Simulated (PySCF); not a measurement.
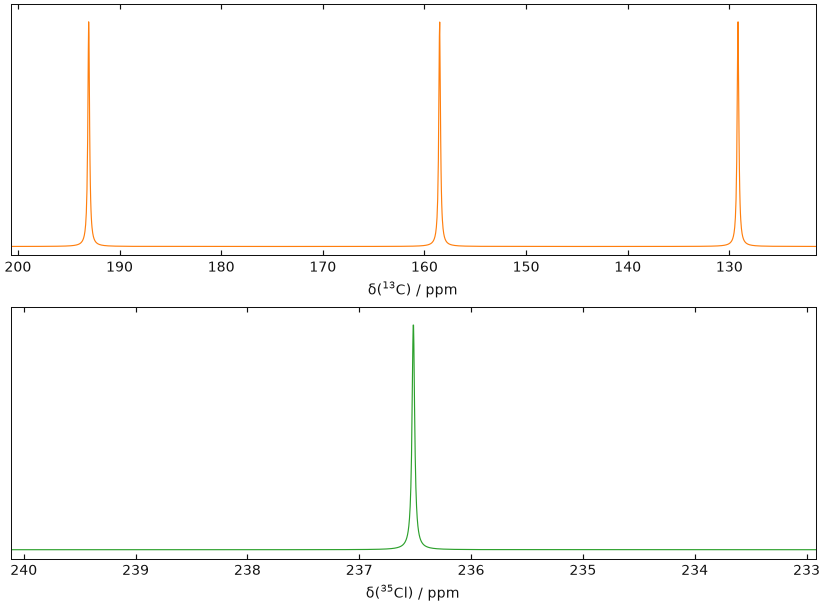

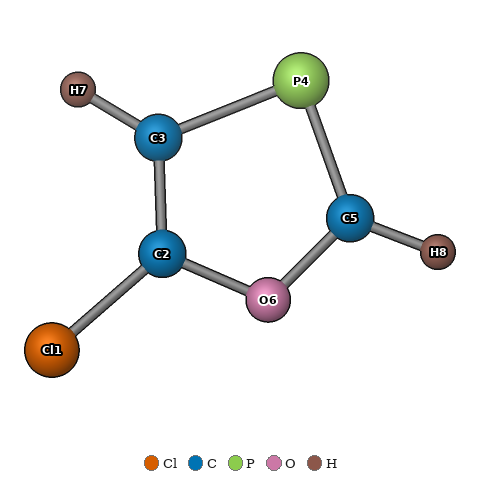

Spectrum and numbered structure of C₃H₂ClOP, SMILES Clc1cpco1. GIAO shifts, mPW1PW91/pcSseg-2 in PySCF 2.14.0, at a PBE0-D3(BJ)/def2-SVP geometry (no frequency check), against TMS for ¹³C and HCl for ³⁵Cl computed at the same level (Cl: the usual scale starts at aqueous chloride instead). Gas phase, fully decoupled, line heights follow the number of nuclei, widths are arbitrary (no quadrupolar broadening); values of one conformer, averaged over methyl-type rotors and exact or near symmetry.

Assign the ¹³C signals to the numbered atoms.

```tsv
δ (ppm)	nuclei	atoms
193.0	1	C5
158.5	1	C2
129.1	1	C3
```

Where does the ³⁵Cl line lie?

At 236.5 ppm (Cl1).

Timing: the mPW1PW91/pcSseg-2 NMR shielding run behind this (8 atoms in its input) took 29 s of wall time on one thread of Arm Neoverse V2, with a peak memory of 1 GiB. The host was shared with other jobs, which can slow a run.
